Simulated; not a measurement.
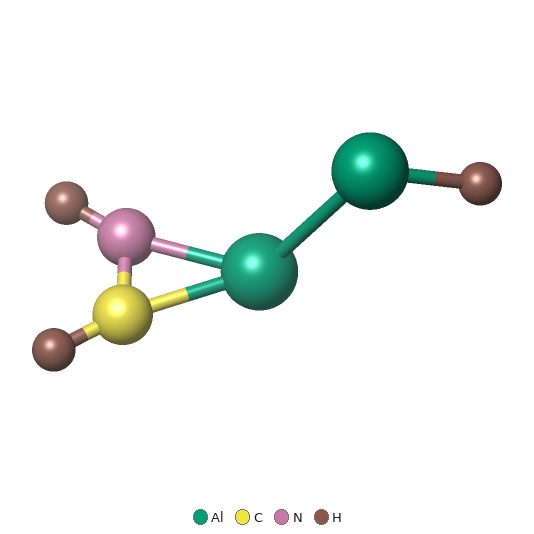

Computed geometry: PBE0-D4/def2-TZVP optimisation. No frequency run is at hand to confirm it as a minimum. Properties computed with RKS B3LYP-D4/def2-TZVPP.

What does the calculation give?

The species is CH3Al2N.
- dispersion correction: −21.8 kJ/mol

The B3LYP-D4/def2-TZVPP run behind this (7 atoms in its input) took 3 s of wall time on 2 threads of Arm Neoverse V1. The host was shared with other jobs. The program was a development build.
